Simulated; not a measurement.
## SnCl2 (model cell, started as CdI2 type): phonon inputs changed

Which inputs matter for the phonons of SnCl2 (model cell, started as CdI2 type), and which break the run?

Main program and level: unnamed code; DFT PBEsol, scalar-relativistic, plane waves, PAW.

The structure was built from a prototype and need not be the compound's stable phase.

## 1. The structure

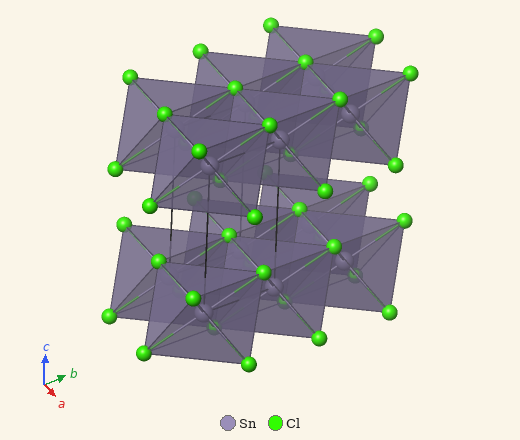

The cell as given, slightly off an axis (tin purple, chlorine green). 1×2×1 cells are drawn. Some periodic images of atoms are drawn too.

## 2. Modes at Γ

The cell comes from relaxations at this level that are not shown. The zone centre comes first: it holds the modes that light can see, as far as symmetry allows. The response to a homogeneous field gives the Born charges and the dielectric tensor, and its change with displacement the Raman tensors.

File input.yaml:

```yaml
crystal:
  lattice:
    - [4.2044724114, 0.0, 0.0]
    - [-2.1022362057, 3.6411799178, 0.0]
    - [0.0, 0.0, 6.1865968417]
  atoms:
    - { symbol: Sn, position: [0.0, 0.0, 0.0] }
    - { symbol: Cl, position: [0.3333333333, 0.6666666667, 0.2403134684] }
    - { symbol: Cl, position: [0.6666666667, 0.3333333333, 0.7596865316] }
kpoints:
  mp_grid: { grid: [9, 9, 4] }
hamiltonian:
  xc: pbesol
scf:
  occupations: { method: fixed }
output:
  eigenvalues: true
phonons:
  method: dfpt
  dielectric: true
  rigid_motions: translations
  raman: true
```

Run with:

```sh
> dft run input.yaml --threads 4 --pin off --max-ram 7168MiB --backend cpu --events-out ev --progress --plain --runs-dir out
```

Numbers of over 12 decimals in the logs are rounded to 6 here.

Log:

```text
Engine: dft, aarch64-unknown-linux-gnu
Pseudopotentials: kind: paw
Pseudopotential: Sn, paw, valence charge 14, recommended cutoff 420 eV (normal), Sn.paw
Pseudopotential: Cl, paw, valence charge 7, recommended cutoff 420 eV (normal), Cl.paw
Functional definition: PBEsol
  exchange = pbesol_x
  correlation = pbesol_c
Crystal: 3 atoms, lattice volume = 94.712 Å³
Basis set: ecut = 420 eV, 1839 PW (Γ), exchange–correlation on 60×60×90 points (8 copies of the dense FFT grid, shifted against one another)
Bands: 18, of which v1, the nominal top of the filled ones, is band 14 counted from 1 (13 counted from 0)
Symmetry: 12 space group operations
k-points: 95 of 324 (irreducible under 2 space group operations, time reversal used)
Non-local potential: Sn, projectors of the file, l = 0: 2, l = 1: 2, l = 2: 2, l = 3: 2
Non-local potential: Cl, projectors of the file, l = 0: 2, l = 1: 2, l = 2: 2
PAW form: soft (Blöchl's): semilocal exchange-correlation on the pseudo side does not see the compensation charge
PAW frozen core: Sn, regenerated for the run's functional, and the local potential with it (the file was generated under x = pbe(κ = 0.804, μ = 0.219515), c = pbe(β = 0.066725))
PAW frozen core: Cl, regenerated for the run's functional, and the local potential with it (the file was generated under x = pbe(κ = 0.804, μ = 0.219515), c = pbe(β = 0.066725))
PAW one-centre angular grid: Sn, 590 points (default); XC on 64 Gauss nodes
PAW one-centre angular grid: Cl, 110 points (default); XC on 64 Gauss nodes
Initial density: superposition of atomic densities (neutral atoms: chi_scale 0, normalization atom), corrected by the library's trained network
Initial wavefunctions: pseudopotential atomic-orbital guess
Functional: x = pbesol(κ = 0.804, μ = 0.123457), c = pbesol(β = 0.046)
SCF iter   1: F=—  HF=-8074.206527 eV  |F-HF|=—  |Δ(HF+E_count)|=         —  Δρ=3.63e-3  dr2=1.93e-2  ethr=1.77e-3  ⟨swp⟩=5.0  Hψ=7634  notcnv=0  defer=180
preconditioner: auto → Resta (q_TF=auto, 2.227 Å⁻¹)  ε∞=2.7  [insulator: Δε(μ)=1.967 eV  Ē_g=15.575 eV  n_scr=22 (ndim 8)  ℏωp=20.2 eV  f_vac=0.154  ε∞_Penn≈2.7]
SCF iter   2: F=—  HF=-8074.199985 eV  |F-HF|=—  |Δ(HF+E_count)|=   6.54e-3  Δρ=1.31e-3  dr2=1.25e-3  ethr=6.90e-5  ⟨swp⟩=2.7  Hψ=3367  notcnv=0  defer=187
SCF iter   3: F=—  HF=-8074.199799 eV  |F-HF|=—  |Δ(HF+E_count)|=   1.86e-4  Δρ=3.85e-4  dr2=1.11e-4  ethr=4.47e-6  ⟨swp⟩=2.0  Hψ=3233  notcnv=0  defer=187
SCF iter   4: F=—  HF=-8074.199837 eV  |F-HF|=—  |Δ(HF+E_count)|=   3.83e-5  Δρ=1.24e-4  dr2=1.23e-5  ethr=3.95e-7  ⟨swp⟩=2.0  Hψ=2298  notcnv=0  defer=118
SCF iter   5: F=—  HF=-8074.199856 eV  |F-HF|=—  |Δ(HF+E_count)|=   1.85e-5  Δρ=1.99e-5  dr2=5.23e-7  ethr=4.39e-8  ⟨swp⟩=2.0  Hψ=2376  notcnv=0  defer=52
SCF iter   6: F=—  HF=-8074.199858 eV  |F-HF|=—  |Δ(HF+E_count)|=   2.51e-6  Δρ=3.22e-6  dr2=2.25e-8  ethr=1.87e-9  ⟨swp⟩=2.0  Hψ=2502  notcnv=0
SCF iter   7: F=—  HF=-8074.199858 eV  |F-HF|=—  |Δ(HF+E_count)|=   1.05e-7  Δρ=1.17e-6  dr2=2.09e-9  ethr=8.04e-11  ⟨swp⟩=2.0  Hψ=2510  notcnv=0  defer=3
SCF iter   8: F=—  HF=-8074.199858 eV  |F-HF|=—  |Δ(HF+E_count)|=   6.10e-9  Δρ=3.10e-7  dr2=1.25e-10  ethr=7.45e-12  ⟨swp⟩=2.0  Hψ=2493  notcnv=0  defer=8
SCF iter   9: F=-8074.199858 eV  HF=-8074.199858 eV  |F-HF|=9.09e-12  |Δ(HF+E_count)|=  3.49e-10  Δρ=5.55e-8  dr2=3.51e-12  ethr=1.00e-12  ⟨swp⟩=9.9  Hψ=11671  notcnv=0
SCF 1 converged in 9 iterations: F = -8074.199858 eV  dr2 = 3.51e-12
  greatest PAW one-centre occupation: 0.993 electrons in one spin orbital (limit 2), on the Sn atom at site 0 (counted from 0), in its partial waves of l = 2
NSCF: frozen V_eff on 4 k-points
DFPT response loops at Γ: preconditioner auto → none (the input reference at scf.mixing.eps_inf says where Resta's filter doesn't serve); β = 0.50; Broyden in place of MSR1
── the response to a field inside a basis, on 10×10×6 k-points: an SCF that follows is theirs, and a resumed run solves both again ──
Bands: 15, of which v1, the nominal top of the filled ones, is band 14 counted from 1 (13 counted from 0)
k-points: 165 of 600 (irreducible under 4 space group operations)
Initial density: handed on by an earlier stage of this run
Initial wavefunctions: pseudopotential atomic-orbital guess (no wavefunctions were taken with the density)
Eigensolver: Dense (165 Hₖ)
SCF iter   1: F=—  HF=-8074.197036 eV  |F-HF|=—  |Δ(HF+E_count)|=         —  Δρ=9.61e-5  dr2=1.38e-6  ethr=1.00e-1
preconditioner: auto → Resta (q_TF=auto, 2.227 Å⁻¹)  ε∞=3.1  [insulator: Δε(μ)=2.140 eV  Ē_g=14.101 eV  n_scr=22 (ndim 8)  ℏωp=20.2 eV  f_vac=0.158  ε∞_Penn≈3.1]
SCF iter   2: F=—  HF=-8074.197037 eV  |F-HF|=—  |Δ(HF+E_count)|=   1.04e-6  Δρ=4.95e-5  dr2=4.01e-7  ethr=4.94e-9
SCF iter   3: F=—  HF=-8074.197038 eV  |F-HF|=—  |Δ(HF+E_count)|=   4.65e-7  Δρ=4.93e-6  dr2=9.71e-9  ethr=1.43e-9
SCF iter   4: F=—  HF=-8074.197038 eV  |F-HF|=—  |Δ(HF+E_count)|=   2.60e-9  Δρ=7.99e-7  dr2=7.05e-10  ethr=3.47e-11
SCF iter   5: F=-8074.197038 eV  HF=-8074.197038 eV  |F-HF|=4.64e-11  |Δ(HF+E_count)|=  3.11e-10  Δρ=2.37e-7  dr2=8.86e-11  ethr=2.52e-12
SCF 1 converged in 5 iterations: F = -8074.197038 eV  dr2 = 8.86e-11
DFPT response loops at Γ: mixed as the last ones told, above
DFPT response loops at Γ: mixed as the last ones told, above
SCF converged after 9 iterations
Free energy (F): -8074.199858 eV
Harris-Foulkes:  -8074.199858 eV  (|F-HF|=9.09e-12)
Internal energy: -8074.199858 eV  (E = F + TS)
E sigma→0 (E₀):  -8074.199858 eV
Fermi energy:    2.938800 eV
--- Per-component energies (eV) ---
  E_band       = -221.472180
  E_kinetic    = 504.993921
  E_local      = -2014.109132  (includes V_loc(G=0)·N_el)
  E_nonlocal   = 26.403465
  E_hartree    = 969.767923
  E_xc         = -591.512602
  E_vxc        = -339.282063  (∫ρ·V_xc dr)
  E_paw        = -5342.341454  (= ΣΔE_a)
  E_vpaw       = -339.014387  (= ΣTr[D̂ρ^β])
  E_aug_tail   = 0.000189  (compensation charges beyond the density's cutoff)
  E_ewald      = -1627.843872
  E_core_change = 0.441704  (= ΣΔE_core)
  E_smearing   = -0.000000  (= −TS)
  E_closure    = 0.000000  (closes the sum)
  Σ components = -8074.199858   (vs F -8074.199858, Δ=0.00e0)
--- Band table (eV; the first three rows and the last of 95) ---
  k-point 0: bands = [... 10 lower, 0.6624, 0.6624, 1.2461, 1.6853, 5.1573, 6.8961, 6.8961, 10.0749]
  k-point 1: bands = [... 10 lower, 0.7045, 0.7045, 0.8255, 2.1139, 5.0702, 6.8464, 6.8464, 10.4105]
  k-point 2: bands = [... 10 lower, 0.5758, 0.7305, 0.7305, 2.3756, 4.9755, 6.7983, 6.7983, 11.1796]
  k-point 94: bands = [... 10 lower, 0.0578, 0.8726, 0.9664, 2.7119, 6.5992, 6.9622, 7.5855, 10.2406]
--- Phonons (Γ-DFPT): 4 representative perturbations + reference, on 95 of 324 k-points (Σ response iterations 13) ---
  k mesh reduced under 2 symmetry operations, with k and −k counted as one. Each operation leaves every solved perturbation unchanged. A smaller set is not considered because the run solves the response to a homogeneous field
  ASR residual: 8.070e-5 → 0.000e0 eV/Å²; symmetrization residual: 1.354e-5 eV/Å²
  ASR residual per site (eV/Å²): 8.07e-5 2.57e-5 2.57e-5
  Γ frequencies (cm⁻¹): 0.00 0.00 0.00 57.17 57.17 147.38 147.38 172.42 182.27
  ε∞ (high-frequency dielectric tensor):
        4.700013     0.000000     0.000000
        0.000000     4.700013     0.000000
        0.000000     0.000000     2.975580
  ε⁰ (static dielectric tensor: ions relaxed, cell fixed):
       68.139144    -0.000000     0.000000
       -0.000000    68.139144    -0.000000
        0.000000    -0.000000     3.724133
  ε⁰ − ε∞ (ionic part):
       63.439131    -0.000000     0.000000
       -0.000000    63.439131    -0.000000
        0.000000    -0.000000     0.748552
  softest optical mode at Γ: 57.17 cm⁻¹; the repairs (sum rule, projections) moved no ω² at Γ by more than (1.06 cm⁻¹)²
  Born effective charges Z* (e; rows j = field, columns β = displacement):
    site 0:
         4.20909    0.00000    0.00000
         0.00000    4.20909   -0.00000
         0.00000   -0.00000    1.45766
    site 1:
        -2.10454   -0.00000   -0.00000
        -0.00000   -2.10454    0.00000
        -0.00000    0.00000   -0.72883
    site 2:
        -2.10454   -0.00000   -0.00000
        -0.00000   -2.10454   -0.00000
        -0.00000    0.00000   -0.72883
  Z* charge neutrality: 1.010e-3 e pre-enforcement
  solved inside a basis spanned on kpoints, on 10×10×6 k-points: ε∞ is read to err by 1.2e-2, Z* by 1.5e-2 e (field_mesh: kpoints solves on kpoints); Z* is corrected for what the basis lacks
  Raman tensors (in the event stream and the table raman_tensors.tsv): an entry may err by 4.3e-3 Å², one of the second-order susceptibility by 1.5e-20 pm/V (basis, points and sum rule); their sum over the sites missed zero by 8.882e-16 Å² ahead of its enforcement
  optical modes at Γ without the LO–TO term, one row a degenerate level:
      ω (cm⁻¹)  modes    IR ((D/Å)²/amu)  static Raman (Å⁴/amu)  depolarisation
         57.17      2            18.4160                 0.0000               —
        147.38      2             0.0000                17.2024           0.750
        172.42      1             0.0000                65.7524           0.132
        182.27      1             1.1043                 0.0000               —
  optical modes at Γ + LO–TO along q̂ = [1.0000, 0.0000, 0.0000]:
      ω (cm⁻¹)  modes    IR ((D/Å)²/amu)  static Raman (Å⁴/amu)  depolarisation
         57.17      1             9.2080                 0.0000               —
        147.38      2             0.0000                17.2024           0.750
        172.42      1             0.0000                65.7524           0.132
        182.27      1             1.1043                 0.0000               —
        217.69      1             9.2080                 0.0000               —
  optical modes at Γ + LO–TO along q̂ = [0.0000, 1.0000, 0.0000]:
      ω (cm⁻¹)  modes    IR ((D/Å)²/amu)  static Raman (Å⁴/amu)  depolarisation
         57.17      1             9.2080                 0.0000               —
        147.38      2             0.0000                17.2024           0.750
        172.42      1             0.0000                65.7524           0.132
        182.27      1             1.1043                 0.0000               —
        217.69      1             9.2080                 0.0000               —
  optical modes at Γ + LO–TO along q̂ = [0.0000, 0.0000, 1.0000]:
      ω (cm⁻¹)  modes    IR ((D/Å)²/amu)  static Raman (Å⁴/amu)  depolarisation
         57.17      2            18.4160                 0.0000               —
        147.38      2             0.0000                17.2024           0.750
        172.42      1             0.0000                65.7524           0.132
        203.91      1             1.1043                 0.0000               —
```

Elapsed: 6.1 min, on 4 threads of Arm Neoverse V1, shared host; peak memory 2 GiB.

Reading the cycles: dr2 is the Hartree energy of the density residual (eV), the measure of convergence; HF is the Harris–Foulkes estimate of the energy, which meets the free energy F at convergence.

Numbers from this step:

| Item | Value |
| --- | --- |
| gap on the k-mesh | 2.037 eV |
| volume per atom | 31.57 Å³ |
| sum-rule residual before enforcement | 8.07e-5 eV/Å² |
| miss of the charge sum rule | 0.001010 e |
| estimated error of the dielectric tensor | 0.01183 |
| estimated error of the Born charges | 0.01495 e |
| point group | -3m |
| highest optical mode at the zone centre (no LO-TO term) | 182.3 cm⁻¹ |
| lowest optical zone-centre mode | 57.17 cm⁻¹ |
| mean high-frequency dielectric constant | 4.125 |
| largest Born charge (third of the trace) | 3.292 e |
| mean static dielectric constant | 46.67 |
| top of the zone-centre spectrum with the field | 217.7 cm⁻¹ |

Without the LO-TO term. Patterns of degenerate modes are one choice out of their space. The modes at Γ (shares of kinetic energy by element, %):

```
mode  frequency (cm⁻¹)  symmetry  Sn %  Cl %
   1               0.0  acoustic    63    37
   2               0.0  acoustic    63    37
   3               0.0  acoustic    63    37
   4              57.2        Eu    37    63
   5              57.2        Eu    37    63
   6             147.4        Eg     0   100
   7             147.4        Eg     0   100
   8             172.4       A1g     0   100
   9             182.3       A2u    37    63
```

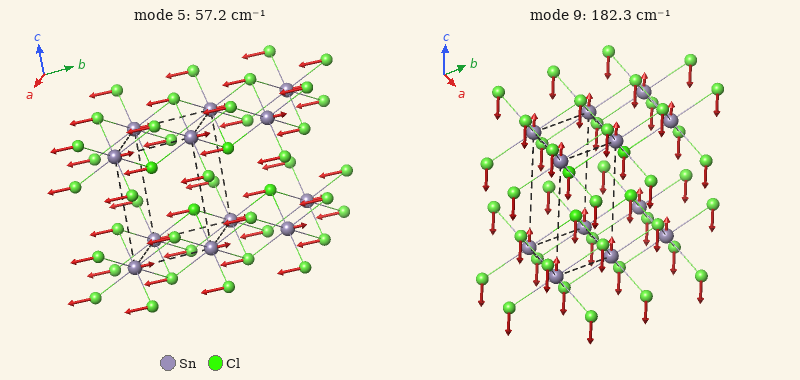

Displacement patterns of modes 5 and 9 at Γ; arrows are exaggerated. 1×2×1 cells are drawn. Some periodic images of atoms are drawn too.

Before it was imposed, the acoustic sum rule was missed by 8.1e-5 eV/Å² and the charge sum rule by 0.0010 e. Small misses are needed for a sound result but don't prove that mesh and cutoff are converged. The lowest optical mode is real, 57.2 cm⁻¹.

## 3. The dispersion

Stability and thermal properties need the whole zone. Linear response on a 3×3×2 q mesh gives force constants as far as a supercell of that size would, and the tensors from the zone-centre run are typed in so that the long-range dipole term is interpolated apart.

input.yaml, the sections that differ from step 2:

```yaml
phonons:
  method: dfpt
  qmesh: [3, 3, 2]
  temperatures: { t_max: 1000, t_step: 50 }
  qpath:
    path:
      - [[0.0, 0.0, 0.0], [0.5, 0.0, 0.0], [0.33333333, 0.33333333, 0.0], [0.0, 0.0, 0.0], [0.0, 0.0, 0.5], [0.5, 0.0, 0.5], [0.33333333, 0.33333333, 0.5], [0.0, 0.0, 0.5]]
      - [[0.5, 0.0, 0.5], [0.5, 0.0, 0.0]]
      - [[0.33333333, 0.33333333, 0.5], [0.33333333, 0.33333333, 0.0]]
    npoints: 10
  non_analytic_term:
    high_frequency_dielectric_tensor: [[4.7, 0.0, 0.0], [0.0, 4.7, 0.0], [0.0, 0.0, 2.9756]]
    born_effective_charges:
      - { species: Sn, tensor: [[4.2091, 0.0, 0.0], [0.0, 4.2091, 0.0], [0.0, 0.0, 1.4577]] }
      - { species: Cl, tensor: [[-2.1045, 0.0, 0.0], [0.0, -2.1045, 0.0], [0.0, 0.0, -0.7288]] }
      - { species: Cl, tensor: [[-2.1045, 0.0, 0.0], [0.0, -2.1045, 0.0], [0.0, 0.0, -0.7288]] }
    source: "zone-centre run at this cell"
# crystal, kpoints, hamiltonian, scf, output: as in step 2
```

Log:

```text
Warning: phonons: the dynamical matrix that this run interpolates holds no multipole term above the dipole-dipole one, and a site of this crystal is no centre of inversion, so its interpolated transverse optical and acoustic branches and sound speeds can stay off near Gamma, and the density of states and the thermodynamics with them. What a run solves at a wave vector of phonons.qpoints, Gamma apart, where the deck admits one, is free of this, and under fd what a larger phonons.supercell samples
[...]
Crystal: 3 atoms, lattice volume = 94.712 Å³
Basis set: ecut = 420 eV, 1839 PW (Γ), exchange–correlation on 60×60×90 points (8 copies of the dense FFT grid, shifted against one another)
Bands: 18, of which v1, the nominal top of the filled ones, is band 14 counted from 1 (13 counted from 0)
Symmetry: 12 space group operations
k-points: 43 of 324
[...]
SCF iter   1: F=—  HF=-8074.206285 eV  |F-HF|=—  |Δ(HF+E_count)|=         —  Δρ=3.63e-3  dr2=1.94e-2  ethr=1.77e-3  ⟨swp⟩=5.0  Hψ=3486  notcnv=0  defer=80
[...]
SCF iter   9: F=-8074.199858 eV  HF=-8074.199858 eV  |F-HF|=5.46e-12  |Δ(HF+E_count)|=  3.51e-10  Δρ=5.40e-8  dr2=3.38e-12  ethr=1.00e-12  ⟨swp⟩=10.1  Hψ=5305  notcnv=0
SCF 1 converged in 9 iterations: F = -8074.199858 eV  dr2 = 3.38e-12
[...]
NSCF: frozen V_eff on 43 k-points
[...]
DFPT response loops at q = (0, 0, 0) (fractional): preconditioner auto → none (the input reference at scf.mixing.eps_inf says where Resta's filter doesn't serve); β = 0.50; Broyden in place of MSR1
[...]
WARN: phonons: 15 modes above zero would be rigid motions if what is in doubt were free, and are counted in the zero-point energy, free energy, entropy and heat capacity. With what each adds to F at 1000 K, by the weight of its row in the mesh: 3.04 cm⁻¹ (-0.000 eV; rigid weight 1.000, of which rotation 0.000), 3.04 cm⁻¹ (-0.000 eV; rigid weight 1.000, of which rotation 0.000), 5.16 cm⁻¹ (-0.000 eV; rigid weight 1.000, of which rotation 0.000), 5.68 cm⁻¹ (-0.000 eV; rigid weight 0.999, of which rotation 0.000), 5.68 cm⁻¹ (-0.000 eV; rigid weight 0.999, of which rotation 0.000), 7.62 cm⁻¹ (-0.000 eV; [rest of the remark cut]
SCF converged after 9 iterations
Free energy (F): -8074.199858 eV
[...]
Internal energy: -8074.199858 eV  (E = F + TS)
E sigma→0 (E₀):  -8074.199858 eV
Fermi energy:    2.938800 eV
[...]
--- Band table (eV; the first three rows and the last of 43) ---
  k-point 0: bands = [... 10 lower, 0.6624, 0.6624, 1.2461, 1.6853, 5.1573, 6.8961, 6.8961, 10.0749]
  k-point 1: bands = [... 10 lower, 0.7045, 0.7045, 0.8255, 2.1139, 5.0702, 6.8464, 6.8464, 10.4105]
  k-point 2: bands = [... 10 lower, 0.5758, 0.7305, 0.7305, 2.3756, 4.9755, 6.7983, 6.7983, 11.1796]
  k-point 42: bands = [... 10 lower, -0.4116, 1.0299, 1.0299, 2.9388, 7.0332, 7.0332, 7.4371, 11.2314]
--- Phonons (Γ-DFPT): 4 representative perturbations + reference (Σ response iterations 13) ---
  ASR residual: 7.946e-5 → 0.000e0 eV/Å²; symmetrization residual: 1.172e-5 eV/Å²
  ASR residual per site (eV/Å²): 7.95e-5 2.70e-5 2.70e-5
  Γ frequencies (cm⁻¹): 0.00 0.00 0.00 57.17 57.17 147.38 147.38 172.42 182.27
--- Phonons (arbitrary-q DFPT): 6 irreducible q on the 3×3×2 mesh ---
  q = [0.0000, 0.0000, 0.0000] (star 1, of the zone-centre solve; hermiticity 4.32e-6, symmetrization 4.36e-12): -0.00 -0.00 0.00 57.17 57.17 147.38 147.38 172.42 182.27
  q = [0.0000, 0.0000, -0.5000] (star 1, 4 solved perturbations in 276 linear systems a pass and spin channel, the states on 95 of 324 k-point pairs; hermiticity 3.35e-6, symmetrization 4.18e-11): 9.17 9.17 16.77 61.86 61.86 146.19 146.19 170.69 204.91
  q = [0.0000, 0.3333, 0.0000] (star 6, 6 solved perturbations on 180 of 324 k-point pairs; hermiticity 2.34e-6, symmetrization 1.29e-11): -31.27 21.90 43.55 69.67 73.63 136.37 154.69 172.51 201.54
[...]
sum rule: each row above includes the acoustic sum rule's correction from the zone centre's row sums; it moved no ω² by more than (0.46 cm⁻¹)²
  mesh force constants: q→R imaginary residual 0.00e0; ASR residual 7.946e-5 → 0.000e0 eV/Å²; symmetrization residual 4.441e-15 eV/Å²
  interpolated dispersion: 94 rows × 9 modes
  density of states and harmonic sums: on the 18×18×10 q-mesh, interpolated from the force constants of a 3×3×2 supercell (with the dipole–dipole term of supplied tensors)
  largest difference from the sums on the solved wave vectors: F 2.31e-2 eV, S 4.81e-5 and C_V 2.49e-5 eV/K
  zero-point energy: 0.055636 eV/cell   skipped modes (ω ≤ 0): 250, of them read as no rigid motion or as one in doubt: 247 (7.654e-1 modes/cell left out, lowest -89.86 cm⁻¹)   rigid motions above zero, counted: 15   left out of the sums: 8.52e-2 of the cell's modes: C_V's classical limit lies that fraction below 3 k_B per atom; for a crystal, a wire or a layer, F and S can be off by more, and a phonons.interpolated_qmesh denser along its periods is the remedy for the sampling
```

The job ended after 2.8 min (4 threads; peak memory 1 GiB; 11 min of CPU time).

This step gave:

```
sum-rule residual before enforcement                    : 7.95e-5 eV/Å²
lowest frequency on the path                            : -89.86 cm⁻¹
highest frequency on the path or at a solved wavevector : 217.7 cm⁻¹
lowest mode on the q mesh (acoustic modes at Γ apart)   : -73.51 cm⁻¹
```

Frequencies (cm⁻¹) solved at each irreducible wavevector; negative means imaginary. Frequencies by wavevector, by row:

```
q in reciprocal lattice units  star  mode 1  mode 2  mode 3  mode 4  mode 5  mode 6  mode 7  mode 8  mode 9
                        0 0 0     1       0       0       0    57.2    57.2   147.4   147.4   172.4   182.3
                     0 0 -0.5     1     9.2     9.2    16.8    61.9    61.9   146.2   146.2   170.7   204.9
                   0 0.3333 0     6   -31.3    21.9    43.5    69.7    73.6   136.4   154.7   172.5   201.5
                0 0.3333 -0.5     6     -32    11.1    43.1    68.8    73.9   137.3   157.7   169.8   191.8
              0.3333 0.3333 0     2   -73.5    53.4    73.8    73.8    98.4    98.4   156.9   156.9   185.2
           0.3333 0.3333 -0.5     2   -68.2    55.1    76.5    76.5   101.6   101.6   155.8   155.8     184
```

Symmetry leaves 6 wavevectors to solve. The lowest mode among them, the acoustic zeros apart, lies at q = (0.333, 0.333, 0) and is imaginary, 73.5i cm⁻¹, so the energy falls along it. Between them the interpolated path dips to 90i cm⁻¹.

(Part 1 of 3 ends here.)

[Logs are printed without paths, hosts, clocks, repeated set-up lines and the standing remarks that a program may print on its own settings, such as how far it seeks lower states.]

[Hosts, paths, dates, database ids (printed as entryN), source tags and the programs' standing remarks are cut or masked in the printed files.]
